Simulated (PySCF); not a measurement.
# C₈H₁₆N₂ (SMILES C=C/C(CC(C)(C)C)=N/N): what the fields show

```xyz
26

C     0.7814   -2.5612    1.4592
C     1.3221   -1.3575    1.6175
C     0.7195   -0.0642    1.3355
C    -0.6220    0.0412    0.6511
C    -0.5702    0.1795   -0.8882
C     0.1869    1.4436   -1.2997
C    -2.0082    0.2665   -1.4096
C     0.1152   -1.0377   -1.5100
N     1.4114    0.9195    1.7805
N     1.0740    2.2076    1.6248
H    -0.2081   -2.7194    1.0665
H     1.3234   -3.4513    1.7291
H     2.3161   -1.2722    2.0368
H    -1.1616    0.9063    1.0542
H    -1.2093   -0.8438    0.8982
H     1.2008    1.4333   -0.9086
H    -0.3174    2.3368   -0.9360
H     0.2406    1.5081   -2.3845
H    -2.5231    1.1276   -0.9872
H    -2.0116    0.3666   -2.4927
H    -2.5688   -0.6287   -1.1484
H    -0.4230   -1.9508   -1.2679
H     0.1427   -0.9383   -2.5932
H     1.1352   -1.1331   -1.1466
H     1.5271    2.7959    2.3088
H     0.1060    2.4483    1.4236
```

Geometry: GFN2-xTB.

Computed with PBE0/pcSseg-1, SCF density, gas phase, non-relativistic in PySCF.

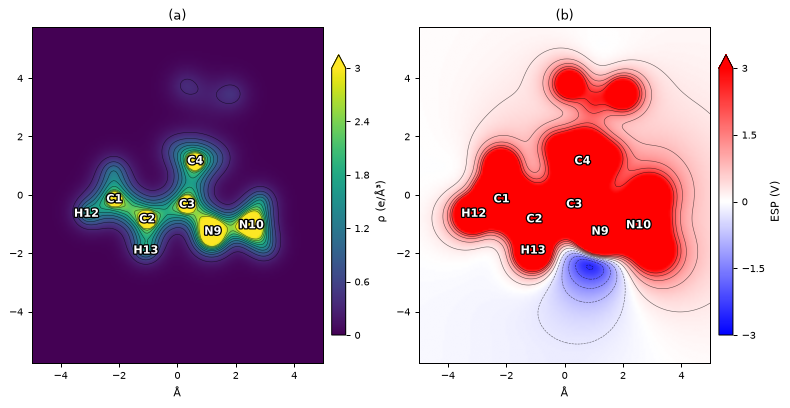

Figure 1. (a) electron density; (b) molecular electrostatic potential on the plane of atoms C2, C3 and N9.

**What does the map show?**

Atoms in the plane: C, N and H. C–N (1.28 Å): the density is about 2.7 e/Å³ at the midpoint. C–C (1.33 Å): ρ at the midpoint is about 2.3 e/Å³. N–N (1.34 Å): the density is about 2.5 e/Å³ at the midpoint. C–C (1.45 Å): ρ is about 1.9 e/Å³ halfway. C–C (1.51 Å): the density is about 1.7 e/Å³ at the midpoint. In this plane, outside the dense part of the molecule, the potential is most negative (−2.5 V) near N9.

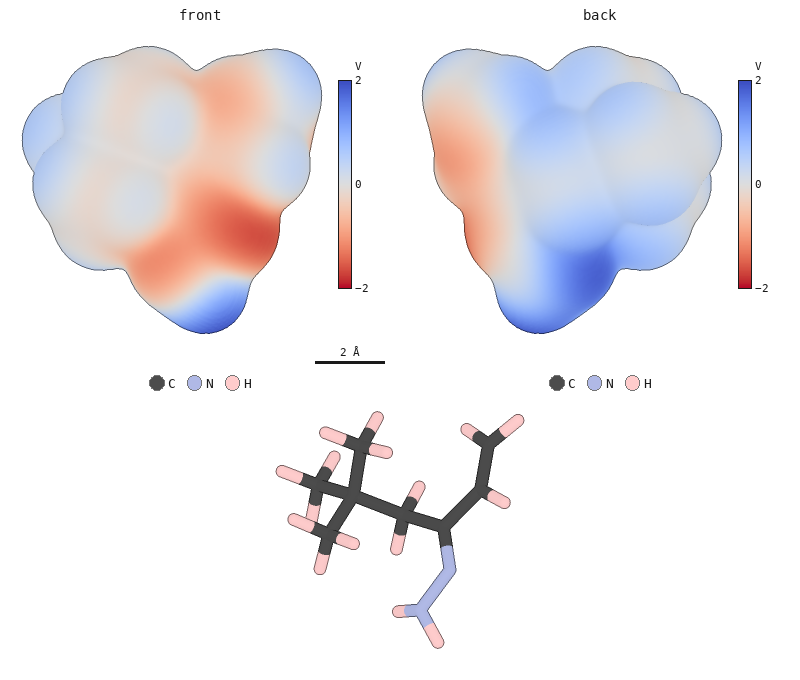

Figure 2. The electrostatic potential painted on the density surface at 0.002 e/bohr³, seen from the front and from behind; the colour scale runs from red (negative) to blue (positive). The bare structure is drawn below in the same view.

**Describe the electrostatic potential map.**

The most negative region (about −1.6 V, or −37 kcal/mol for a unit charge) lies over N9, the most positive (about +1.8 V, or +42 kcal/mol for a unit charge) over H25 and H26. N9 is a likely acceptor of a hydrogen bond.

**How polar is the molecule by this calculation?**

Its dipole moment is 2.10 D.

Cost: the PBE0/pcSseg-1 NMR shielding run behind this (26 atoms in its input) needed 75 s of wall time on one thread of Arm Neoverse V1, with a peak memory of 1.2 GiB. The host was shared with other jobs, which can slow a run.
